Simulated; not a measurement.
## Geometry relaxation of SnO2 (part 1 of 2)

The run: geometry relaxation of SnO2 (P4₂/mnm, 6 atoms in the cell). Method and program: DFT, PBE, PAW with the program's default frozen-core files, scalar-relativistic, no spin polarisation.

The structure was built on a prototype by a generator; it need not be a known phase. It belongs to a series of runs on one base structure; here: cell relaxed at zero pressure.

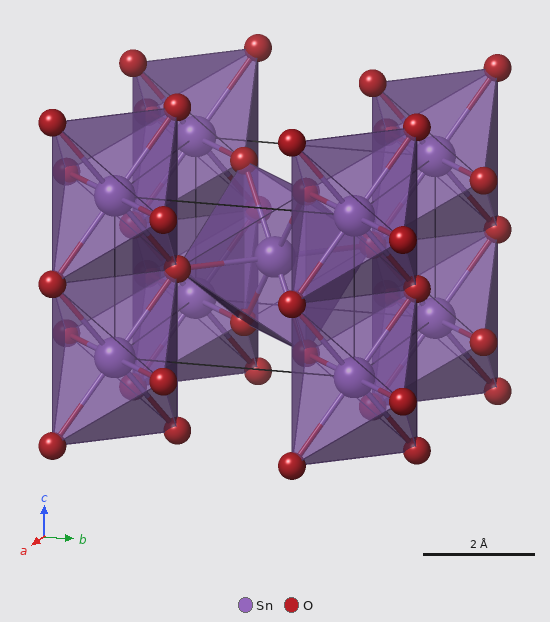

Figure 1. The structure as given in the input (polyhedral view of the cell of the calculation, seen slightly off an axis; polyhedra are completed across the faces of the cell). An atom can appear more than once, as a periodic image.

Input file
```yaml
crystal:
  lattice:
    - [4.5821571838, 0.0, 0.0]
    - [0.0, 4.5821571838, 0.0]
    - [0.0, 0.0, 3.0242237413]
  atoms:
    - { symbol: Sn, position: [0.0, 0.0, 0.0] }
    - { symbol: Sn, position: [0.5, 0.5, 0.5] }
    - { symbol: O, position: [0.305, 0.305, 0.0] }
    - { symbol: O, position: [0.695, 0.695, 0.0] }
    - { symbol: O, position: [0.805, 0.195, 0.5] }
    - { symbol: O, position: [0.195, 0.805, 0.5] }
kpoints:
  mp_grid: { grid: [7, 7, 11] }
scf:
  occupations: { method: fermi_dirac, width: 0.08 }
hamiltonian:
  xc: pbe
  pseudopotentials: { kind: paw }
output:
  forces: true
  stress: true
relax:
  f_tol: 0.005
  max_steps: 40
  cell: {}
```

Run as:
```bash
dft run input.yaml --threads 2 --pin off --max-ram 5120MiB --backend cpu --events-out ev --progress --plain --runs-dir out
```

Log
```
Engine: dft, aarch64-unknown-linux-gnu
Pseudopotentials: kind: paw
Pseudopotential: Sn, paw, valence charge 14, recommended cutoff 420 eV (normal), Sn.paw
Pseudopotential: O, paw, valence charge 6, recommended cutoff 420 eV (normal), O.paw
Functional definition: PBE
  parameter kappa = 0.804
  parameter beta = 0.06672455060314922
  exchange = pbe_x(kappa = kappa, mu = beta*pi^2/3)
  correlation = pbe_c(beta = beta)
Crystal: 6 atoms, lattice volume = 63.497 Å³
Basis set: ecut = 420 eV, 1227 PW (Γ), exchange–correlation on 64×64×48 points (8 copies of the dense FFT grid, shifted against one another)
Bands: 32, of which v1, the nominal top of the filled ones, is band 26 counted from 1 (25 counted from 0)
Symmetry: 16 space group operations
Space group: P42/mnm (ITA 136), of the structure as read, at distance tolerance 4.0e-5 Å
k-points: 60 of 539
Non-local potential: Sn, projectors of the file, l = 0: 2, l = 1: 2, l = 2: 2, l = 3: 2
Non-local potential: O, projectors of the file, l = 0: 2, l = 1: 2, l = 2: 1
PAW form: soft (Blöchl's): semilocal exchange-correlation on the pseudo side does not see the compensation charge
PAW one-centre angular grid: Sn, 590 points (default); XC on 64 Gauss nodes
PAW one-centre angular grid: O, 110 points (default); XC on 64 Gauss nodes
Initial density: superposition of atomic densities (neutral atoms: chi_scale 0, normalization atom), corrected by the library's trained network
Initial wavefunctions: pseudopotential atomic-orbital guess
Functional: x = pbe(κ = 0.804, μ = 0.2195149727645171), c = pbe(β = 0.06672455060314922)
SCF iter   1: F=—  HF=-14316.423976 eV  |F-HF|=—  |Δ(HF+E_count)|=         —  Δρ=1.54e-3  dr2=4.89e-4  ethr=1.77e-3  ⟨swp⟩=5.9  Hψ=8358  notcnv=0  defer=5
preconditioner: auto → Resta (q_TF=auto, 2.639 Å⁻¹)  ε∞=3.6  [insulator: Δε(μ)=2.771 eV  Ē_g=21.010 eV  σ=0.080 eV  W_gap=1.00  n_scr=18 (ndim 8)  ℏωp=33.6 eV  f_vac=0.009  D(μ)=0.00/eV (n_scr^D=0)  ε∞_Penn≈3.6]
SCF iter   2: F=—  HF=-14316.426082 eV  |F-HF|=—  |Δ(HF+E_count)|=   2.11e-3  Δρ=9.00e-4  dr2=1.58e-4  ethr=9.40e-7  ⟨swp⟩=2.1  Hψ=3906  notcnv=0  defer=11
SCF iter   3: F=—  HF=-14316.426410 eV  |F-HF|=—  |Δ(HF+E_count)|=   3.28e-4  Δρ=2.24e-4  dr2=2.39e-5  ethr=3.04e-7  ⟨swp⟩=2.5  Hψ=2929  notcnv=0  defer=11
SCF iter   4: F=—  HF=-14316.426436 eV  |F-HF|=—  |Δ(HF+E_count)|=   2.61e-5  Δρ=6.80e-5  dr2=2.11e-6  ethr=4.59e-8  ⟨swp⟩=2.0  Hψ=2572  notcnv=0  defer=11
SCF iter   5: F=—  HF=-14316.426437 eV  |F-HF|=—  |Δ(HF+E_count)|=   9.18e-7  Δρ=2.88e-5  dr2=4.49e-7  ethr=4.07e-9  ⟨swp⟩=2.6  Hψ=3393  notcnv=0  defer=11
SCF iter   6: F=-14316.426437 eV  HF=-14316.426437 eV  |F-HF|=5.34e-9  |Δ(HF+E_count)|=   3.44e-7  Δρ=6.35e-6  dr2=1.90e-8  ethr=1.92e-10  ⟨swp⟩=5.1  Hψ=7345  notcnv=0
SCF 1 converged in 6 iterations: F = -14316.426437 eV  dr2 = 1.90e-8
  greatest PAW one-centre occupation: 0.997 electrons in one spin orbital (limit 2), on the Sn atom at site 1 (counted from 0), in its partial waves of l = 2
relax step   1: F+E_penalty+E_count = -14316.42643738 eV  Δ(F+E_penalty+E_count) = +0.000e0 eV  max|allowed force component| = 4.318e-1 eV/Å  Δτ_max = 0.0000 Å  P = +47.983 GPa  Ω = 63.497 Å³  (6 SCF iters, dr2 threshold 1.00e-7 eV, accepted)
Crystal: 6 atoms, lattice volume = 71.295 Å³
Basis set: ecut = 420 eV, 1411 PW (Γ), exchange–correlation on 64×64×48 points (8 copies of the dense FFT grid, shifted against one another)
Initial density: handed on by an earlier stage of this run
Initial wavefunctions: those handed on with the density
iter 1 solved again at ethr=8.00e-4 eV; its pass at ethr=3.10e-3 eV (dr2=4.16e-1 eV) is discarded
SCF iter   1: F=—  HF=-14317.869029 eV  |F-HF|=—  |Δ(HF+E_count)|=         —  Δρ=2.68e-2  dr2=4.17e-1  ethr=8.00e-4  ⟨swp⟩=1.2  Hψ=11365  notcnv=0
preconditioner: auto → Resta (q_TF=auto, 2.589 Å⁻¹)  ε∞=3.6  [insulator: Δε(μ)=1.212 eV  Ē_g=19.696 eV  σ=0.080 eV  W_gap=1.00  n_scr=18 (ndim 8)  ℏωp=31.7 eV  f_vac=0.050  D(μ)=0.00/eV (n_scr^D=0)  ε∞_Penn≈3.6]
SCF iter   2: F=—  HF=-14317.750833 eV  |F-HF|=—  |Δ(HF+E_count)|=   1.18e-1  Δρ=6.74e-3  dr2=2.92e-2  ethr=8.00e-4  ⟨swp⟩=2.0  Hψ=2987  notcnv=0
SCF iter   3: F=—  HF=-14317.748581 eV  |F-HF|=—  |Δ(HF+E_count)|=   2.25e-3  Δρ=3.33e-3  dr2=8.41e-3  ethr=5.61e-5  ⟨swp⟩=2.2  Hψ=2867  notcnv=0
SCF iter   4: F=—  HF=-14317.749096 eV  |F-HF|=—  |Δ(HF+E_count)|=   5.15e-4  Δρ=7.05e-4  dr2=5.08e-4  ethr=1.62e-5  ⟨swp⟩=2.4  Hψ=3154  notcnv=0
SCF iter   5: F=—  HF=-14317.749314 eV  |F-HF|=—  |Δ(HF+E_count)|=   2.17e-4  Δρ=2.22e-4  dr2=2.56e-5  ethr=9.76e-7  ⟨swp⟩=2.0  Hψ=3161  notcnv=0
SCF iter   6: F=-14317.749354 eV  HF=-14317.749353 eV  |F-HF|=7.43e-7  |Δ(HF+E_count)|=   3.89e-5  Δρ=3.04e-5  dr2=5.95e-7  ethr=1.15e-9  ⟨swp⟩=4.0  Hψ=8557  notcnv=0
SCF 2 converged in 6 iterations: F = -14317.749354 eV  dr2 = 5.95e-7
  greatest PAW one-centre occupation: 0.996 electrons in one spin orbital (limit 2), on the Sn atom at site 0 (counted from 0), in its partial waves of l = 2
relax step   2: F+E_penalty+E_count = -14317.74935357 eV  Δ(F+E_penalty+E_count) = -1.323e0 eV  max|allowed force component| = 8.683e-2 eV/Å  Δτ_max = 0.0061 Å  P = +10.447 GPa  Ω = 71.295 Å³  energy of the carried Pulay correction = -4.387e-2 eV  (6 SCF iters, dr2 threshold 6.00e-7 eV, accepted)
Crystal: 6 atoms, lattice volume = 73.821 Å³
Basis set: ecut = 420 eV, 1439 PW (Γ), exchange–correlation on 64×64×48 points (8 copies of the dense FFT grid, shifted against one another)
iter 1 solved again at ethr=5.93e-5 eV; its pass at ethr=3.10e-3 eV (dr2=3.09e-2 eV) is discarded
SCF iter   1: F=—  HF=-14317.843690 eV  |F-HF|=—  |Δ(HF+E_count)|=         —  Δρ=7.08e-3  dr2=3.01e-2  ethr=5.93e-5  ⟨swp⟩=1.2  Hψ=9864  notcnv=0
preconditioner: auto → Resta (q_TF=auto, 2.574 Å⁻¹)  ε∞=3.6  [insulator: Δε(μ)=0.880 eV  Ē_g=19.433 eV  σ=0.080 eV  W_gap=0.99  n_scr=18 (ndim 8)  ℏωp=31.2 eV  f_vac=0.040  D(μ)=0.00/eV (n_scr^D=0)  ε∞_Penn≈3.6]
SCF iter   2: F=—  HF=-14317.835218 eV  |F-HF|=—  |Δ(HF+E_count)|=   8.47e-3  Δρ=1.87e-3  dr2=2.16e-3  ethr=5.80e-5  ⟨swp⟩=2.0  Hψ=2878  notcnv=0
SCF iter   3: F=—  HF=-14317.834997 eV  |F-HF|=—  |Δ(HF+E_count)|=   2.21e-4  Δρ=9.30e-4  dr2=6.71e-4  ethr=4.15e-6  ⟨swp⟩=2.0  Hψ=2876  notcnv=0
SCF iter   4: F=—  HF=-14317.835021 eV  |F-HF|=—  |Δ(HF+E_count)|=   2.40e-5  Δρ=1.69e-4  dr2=2.89e-5  ethr=1.29e-6  ⟨swp⟩=2.6  Hψ=3539  notcnv=0
SCF iter   5: F=—  HF=-14317.835028 eV  |F-HF|=—  |Δ(HF+E_count)|=   7.45e-6  Δρ=5.16e-5  dr2=1.58e-6  ethr=5.55e-8  ⟨swp⟩=2.7  Hψ=3232  notcnv=0
SCF iter   6: F=-14317.835030 eV  HF=-14317.835030 eV  |F-HF|=5.20e-8  |Δ(HF+E_count)|=   2.31e-6  Δρ=7.01e-6  dr2=3.25e-8  ethr=1.15e-9  ⟨swp⟩=4.9  Hψ=6503  notcnv=0
SCF 3 converged in 6 iterations: F = -14317.835030 eV  dr2 = 3.25e-8
  greatest PAW one-centre occupation: 0.996 electrons in one spin orbital (limit 2), on the Sn atom at site 1 (counted from 0), in its partial waves of l = 2
relax step   3: F+E_penalty+E_count = -14317.83503050 eV  Δ(F+E_penalty+E_count) = -8.568e-2 eV  max|allowed force component| = 1.819e-2 eV/Å  Δτ_max = 0.0019 Å  P = +2.123 GPa  Ω = 73.821 Å³  energy of the carried Pulay correction = -5.702e-2 eV  (6 SCF iters, dr2 threshold 6.00e-7 eV, accepted)
Crystal: 6 atoms, lattice volume = 74.564 Å³
Basis set: ecut = 420 eV, 1463 PW (Γ), exchange–correlation on 64×64×48 points (8 copies of the dense FFT grid, shifted against one another)
iter 1 solved again at ethr=4.37e-6 eV; its pass at ethr=3.10e-3 eV (dr2=2.27e-3 eV) is discarded
SCF iter   1: F=—  HF=-14317.836721 eV  |F-HF|=—  |Δ(HF+E_count)|=         —  Δρ=2.00e-3  dr2=2.40e-3  ethr=4.37e-6  ⟨swp⟩=2.0  Hψ=9579  notcnv=0
preconditioner: auto → Resta (q_TF=auto, 2.569 Å⁻¹)  ε∞=3.6  [insulator: Δε(μ)=0.787 eV  Ē_g=19.357 eV  σ=0.080 eV  W_gap=0.98  n_scr=18 (ndim 8)  ℏωp=31.0 eV  f_vac=0.036  D(μ)=0.00/eV (n_scr^D=0)  ε∞_Penn≈3.6]
SCF iter   2: F=—  HF=-14317.836057 eV  |F-HF|=—  |Δ(HF+E_count)|=   6.64e-4  Δρ=5.26e-4  dr2=1.68e-4  ethr=4.37e-6  ⟨swp⟩=2.0  Hψ=2635  notcnv=0
SCF iter   3: F=—  HF=-14317.836042 eV  |F-HF|=—  |Δ(HF+E_count)|=   1.57e-5  Δρ=2.60e-4  dr2=5.03e-5  ethr=3.23e-7  ⟨swp⟩=2.8  Hψ=3032  notcnv=0
SCF iter   4: F=—  HF=-14317.836045 eV  |F-HF|=—  |Δ(HF+E_count)|=   3.15e-6  Δρ=5.01e-5  dr2=2.80e-6  ethr=9.68e-8  ⟨swp⟩=2.2  Hψ=3252  notcnv=0
SCF iter   5: F=-14317.836046 eV  HF=-14317.836046 eV  |F-HF|=1.96e-7  |Δ(HF+E_count)|=   1.28e-6  Δρ=1.68e-5  dr2=1.63e-7  ethr=1.15e-9  ⟨swp⟩=5.0  Hψ=6976  notcnv=0
SCF 4 converged in 5 iterations: F = -14317.836046 eV  dr2 = 1.63e-7
relax step   4: F+E_penalty+E_count = -14317.83604625 eV  Δ(F+E_penalty+E_count) = -1.016e-3 eV  max|allowed force component| = 2.312e-3 eV/Å  Δτ_max = 0.0007 Å  P = -0.075 GPa  Ω = 74.564 Å³  energy of the carried Pulay correction = -6.079e-2 eV  (5 SCF iters, dr2 threshold 6.00e-7 eV, accepted)
Crystal: 6 atoms, lattice volume = 74.543 Å³
iter 1 solved again at ethr=8.28e-9 eV; its pass at ethr=3.10e-3 eV (dr2=4.30e-6 eV) is discarded
SCF iter   1: F=—  HF=-14317.836161 eV  |F-HF|=—  |Δ(HF+E_count)|=         —  Δρ=1.13e-4  dr2=4.49e-6  ethr=8.28e-9  ⟨swp⟩=3.1  Hψ=9893  notcnv=0
preconditioner: auto → Resta (q_TF=auto, 2.569 Å⁻¹)  ε∞=3.6  [insulator: Δε(μ)=0.799 eV  Ē_g=19.370 eV  σ=0.080 eV  W_gap=0.98  n_scr=18 (ndim 8)  ℏωp=31.0 eV  f_vac=0.034  D(μ)=0.00/eV (n_scr^D=0)  ε∞_Penn≈3.6]
SCF iter   2: F=—  HF=-14317.836157 eV  |F-HF|=—  |Δ(HF+E_count)|=   4.07e-6  Δρ=5.13e-5  dr2=8.53e-7  ethr=8.28e-9  ⟨swp⟩=2.0  Hψ=2586  notcnv=0
SCF iter   3: F=—  HF=-14317.836157 eV  |F-HF|=—  |Δ(HF+E_count)|=   1.28e-8  Δρ=1.85e-5  dr2=1.64e-7  ethr=1.64e-9  ⟨swp⟩=2.0  Hψ=3089  notcnv=0
SCF iter   4: F=-14317.836157 eV  HF=-14317.836157 eV  |F-HF|=3.43e-9  |Δ(HF+E_count)|=   1.84e-8  Δρ=3.51e-6  dr2=6.06e-9  ethr=9.47e-11  ⟨swp⟩=5.0  Hψ=6671  notcnv=0
SCF 5 converged in 4 iterations: F = -14317.836157 eV  dr2 = 6.06e-9
relax step   5: F+E_penalty+E_count = -14317.83615658 eV  Δ(F+E_penalty+E_count) = -1.103e-4 eV  max|allowed force component| = 3.153e-3 eV/Å  Δτ_max = 0.0005 Å  P = -0.008 GPa  Ω = 74.543 Å³  energy of the carried Pulay correction = -6.069e-2 eV  (4 SCF iters, dr2 threshold 4.92e-8 eV, accepted)
Basis set: ecut = 420 eV, 1463 PW (Γ), exchange–correlation on 72×72×48 points (8 copies of the dense FFT grid, shifted against one another)
Initial wavefunctions: pseudopotential atomic-orbital guess (no wavefunctions were taken with the density)
iter 1 solved again at ethr=1.17e-6 eV; its pass at ethr=3.10e-3 eV (dr2=6.08e-4 eV) is discarded
SCF iter   1: F=—  HF=-14317.962144 eV  |F-HF|=—  |Δ(HF+E_count)|=         —  Δρ=2.27e-3  dr2=6.34e-4  ethr=1.17e-6  ⟨swp⟩=2.7  Hψ=12286  notcnv=0
preconditioner: auto → Resta (q_TF=auto, 2.569 Å⁻¹)  ε∞=3.6  [insulator: Δε(μ)=0.804 eV  Ē_g=19.368 eV  σ=0.080 eV  W_gap=0.98  n_scr=18 (ndim 8)  ℏωp=31.0 eV  f_vac=0.034  D(μ)=0.00/eV (n_scr^D=0)  ε∞_Penn≈3.6]
SCF iter   2: F=—  HF=-14317.962945 eV  |F-HF|=—  |Δ(HF+E_count)|=   8.00e-4  Δρ=1.05e-3  dr2=1.48e-4  ethr=1.17e-6  ⟨swp⟩=2.2  Hψ=2833  notcnv=0
SCF iter   3: F=—  HF=-14317.963248 eV  |F-HF|=—  |Δ(HF+E_count)|=   3.03e-4  Δρ=4.21e-4  dr2=1.72e-5  ethr=2.84e-7  ⟨swp⟩=2.5  Hψ=2831  notcnv=0
SCF iter   4: F=—  HF=-14317.963262 eV  |F-HF|=—  |Δ(HF+E_count)|=   1.40e-5  Δρ=1.67e-5  dr2=7.90e-8  ethr=3.31e-8  ⟨swp⟩=2.0  Hψ=2880  notcnv=0
SCF iter   5: F=—  HF=-14317.963261 eV  |F-HF|=—  |Δ(HF+E_count)|=   2.36e-7  Δρ=3.85e-6  dr2=6.03e-9  ethr=1.52e-10  ⟨swp⟩=2.0  Hψ=3273  notcnv=0
SCF iter   6: F=—  HF=-14317.963261 eV  |F-HF|=—  |Δ(HF+E_count)|=   5.45e-9  Δρ=6.54e-7  dr2=1.93e-10  ethr=1.16e-11  ⟨swp⟩=2.5  Hψ=3328  notcnv=0
SCF iter   7: F=-14317.963261 eV  HF=-14317.963261 eV  |F-HF|=7.28e-12  |Δ(HF+E_count)|=  1.73e-10  Δρ=1.18e-7  dr2=9.91e-12  ethr=1.00e-12  ⟨swp⟩=5.0  Hψ=6851  notcnv=0
SCF 6 converged in 7 iterations: F = -14317.963261 eV  dr2 = 9.91e-12
relax step   6: F+E_penalty+E_count = -14317.96326133 eV  Δ(F+E_penalty+E_count) = -1.271e-1 eV  max|allowed force component| = 6.569e-4 eV/Å  Δτ_max = 0.0000 Å  P = +2.193 GPa  Ω = 74.543 Å³  stress off target by 2.45e0 GPa  SCF on the basis re-selected at this cell (its energy is not comparable with the rows above)  (7 SCF iters)
basis re-selected at this cell: Δ(F+E_penalty+E_count) = -1.271e-1 eV, ΔP = +2.202 GPa vs the last step (what re-selecting the basis moved, of the pressure what is left beyond the Pulay correction that the steps carried, after the strain that the cell walked since its last selection, with what the two solves' SCF thresholds leave and, on support functions, any second-order correction that the steps lacked; it is no measure of the basis error at this ecutwfc). The dense FFT grid was sized anew with the basis: this SCF ran on 36×36×24 points, the steps before it on 32×32×24, so part of this shift can come from that change (see relax.cell in the input reference). This SCF's stress stands 2.45e0 GPa from its target on what of the cell is left free (relax.cell.stress_tol is 5.00e-2 GPa) and its largest allowed force component is 6.57e-4 eV/Å (relax.f_tol is 5.00e-3 eV/Å): not within both, so this SCF does not close the relaxation
Crystal: 6 atoms, lattice volume = 75.345 Å³
Basis set: ecut = 420 eV, 1479 PW (Γ), exchange–correlation on 72×72×48 points (8 copies of the dense FFT grid, shifted against one another)
iter 1 solved again at ethr=4.69e-6 eV; its pass at ethr=3.10e-3 eV (dr2=2.44e-3 eV) is discarded
SCF iter   1: F=—  HF=-14317.965751 eV  |F-HF|=—  |Δ(HF+E_count)|=         —  Δρ=1.97e-3  dr2=2.42e-3  ethr=4.69e-6  ⟨swp⟩=2.0  Hψ=9537  notcnv=0
preconditioner: auto → Resta (q_TF=auto, 2.565 Å⁻¹)  ε∞=3.6  [insulator: Δε(μ)=0.684 eV  Ē_g=19.262 eV  σ=0.080 eV  W_gap=0.96  n_scr=18 (ndim 8)  ℏωp=30.8 eV  f_vac=0.038  D(μ)=0.00/eV (n_scr^D=0)  ε∞_Penn≈3.6]
SCF iter   2: F=—  HF=-14317.965098 eV  |F-HF|=—  |Δ(HF+E_count)|=   6.53e-4  Δρ=5.66e-4  dr2=1.87e-4  ethr=4.65e-6  ⟨swp⟩=2.0  Hψ=2616  notcnv=0
SCF iter   3: F=—  HF=-14317.965035 eV  |F-HF|=—  |Δ(HF+E_count)|=   6.31e-5  Δρ=2.74e-4  dr2=5.40e-5  ethr=3.59e-7  ⟨swp⟩=2.2  Hψ=2616  notcnv=0
SCF iter   4: F=—  HF=-14317.965039 eV  |F-HF|=—  |Δ(HF+E_count)|=   4.34e-6  Δρ=5.42e-5  dr2=3.16e-6  ethr=1.04e-7  ⟨swp⟩=2.2  Hψ=3063  notcnv=0
SCF iter   5: F=-14317.965041 eV  HF=-14317.965041 eV  |F-HF|=2.50e-7  |Δ(HF+E_count)|=   1.68e-6  Δρ=1.82e-5  dr2=1.93e-7  ethr=1.15e-9  ⟨swp⟩=5.0  Hψ=6956  notcnv=0
SCF 7 converged in 5 iterations: F = -14317.965041 eV  dr2 = 1.93e-7
relax step   7: F+E_penalty+E_count = -14317.96504129 eV  Δ(F+E_penalty+E_count) = -1.780e-3 eV  max|allowed force component| = 2.109e-3 eV/Å  Δτ_max = 0.0015 Å  P = +0.234 GPa  Ω = 75.345 Å³  energy of the carried Pulay correction = -4.224e-3 eV  (5 SCF iters, dr2 threshold 6.00e-7 eV, accepted)
Crystal: 6 atoms, lattice volume = 75.456 Å³
Basis set: ecut = 420 eV, 1495 PW (Γ), exchange–correlation on 72×72×48 points (8 copies of the dense FFT grid, shifted against one another)
iter 1 solved again at ethr=8.29e-8 eV; its pass at ethr=3.10e-3 eV (dr2=4.31e-5 eV) is discarded
SCF iter   1: F=—  HF=-14317.964574 eV  |F-HF|=—  |Δ(HF+E_count)|=         —  Δρ=2.73e-4  dr2=4.35e-5  ethr=8.29e-8  ⟨swp⟩=2.0  Hψ=9300  notcnv=0
preconditioner: auto → Resta (q_TF=auto, 2.564 Å⁻¹)  ε∞=3.6  [insulator: Δε(μ)=0.680 eV  Ē_g=19.257 eV  σ=0.080 eV  W_gap=0.96  n_scr=18 (ndim 8)  ℏωp=30.8 eV  f_vac=0.035  D(μ)=0.00/eV (n_scr^D=0)  ε∞_Penn≈3.6]
SCF iter   2: F=—  HF=-14317.964510 eV  |F-HF|=—  |Δ(HF+E_count)|=   6.40e-5  Δρ=9.82e-5  dr2=4.85e-6  ethr=8.29e-8  ⟨swp⟩=2.0  Hψ=2606  notcnv=0
SCF iter   3: F=—  HF=-14317.964510 eV  |F-HF|=—  |Δ(HF+E_count)|=   9.34e-8  Δρ=4.58e-5  dr2=1.30e-6  ethr=9.33e-9  ⟨swp⟩=2.0  Hψ=3256  notcnv=0
SCF iter   4: F=-14317.964511 eV  HF=-14317.964511 eV  |F-HF|=3.86e-8  |Δ(HF+E_count)|=   2.96e-7  Δρ=7.80e-6  dr2=5.69e-8  ethr=2.89e-10  ⟨swp⟩=3.4  Hψ=7631  notcnv=0
SCF 8 converged in 4 iterations: F = -14317.964511 eV  dr2 = 5.69e-8
```

The run behind this (6 atoms in its input) took 36 s (wall time) on 2 threads of Arm Neoverse V1, with a peak memory of 0.42 GiB. The host was shared, and the program was a development build.
